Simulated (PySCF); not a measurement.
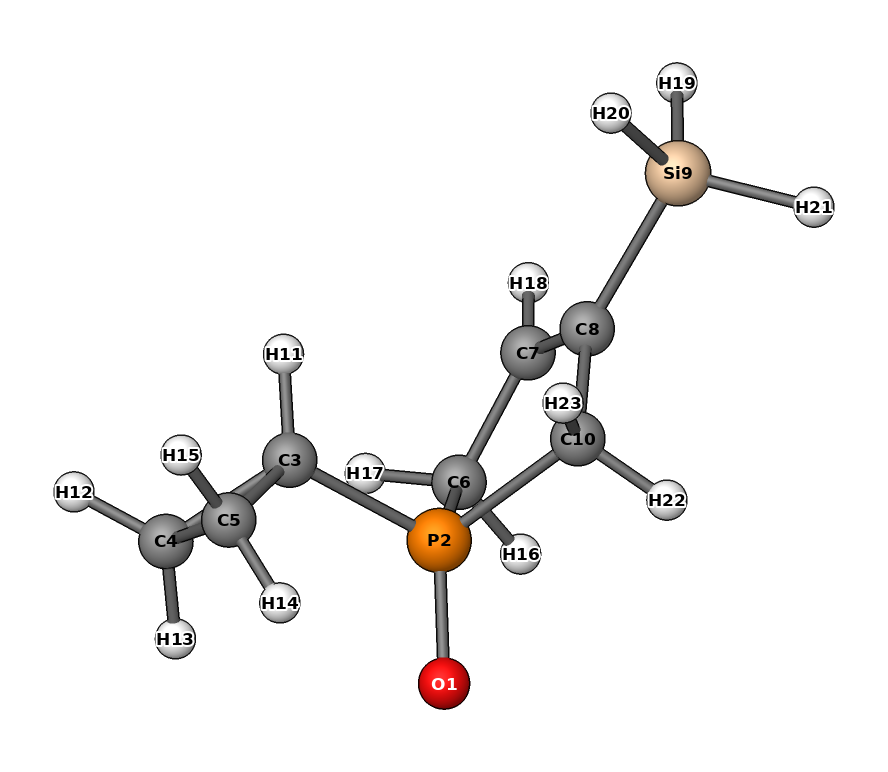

The questions are on isotropic NMR shieldings of the C atoms. The computed structure is the end point of a GFN2-xTB optimisation. No frequency run is at hand to confirm it as a minimum. Properties computed with GIAO PBE0/pcSseg-1 NMR shielding, non-relativistic, gas phase (PySCF 2.14.0).

Question: Which C atom is the most shielded (lowest chemical shift)?

Answer: C4 (184.6 ppm).

Question: Which C atom is the least shielded (highest chemical shift)?

Answer: C7 (38.4 ppm).

Question: How wide is the range of C shifts?

Answer: 146.2 ppm.

List the isotropic NMR shieldings of the C atoms.

| atom | σ (ppm) |
| --- | --- |
| C3 | 177.8 |
| C4 | 184.6 |
| C5 | 184.3 |
| C6 | 149.4 |
| C7 | 38.4 |
| C8 | 46.5 |
| C10 | 148.5 |

The geometry is semi-empirical. Around P, Si such bond lengths and angles can be off by a tenth of an ångström or more and by several degrees, and values that hang on the shape move with them.

Timing: the PBE0/pcSseg-1 NMR shielding run behind this (23 atoms in its input) took 3.1 min on one thread (processor not recorded).
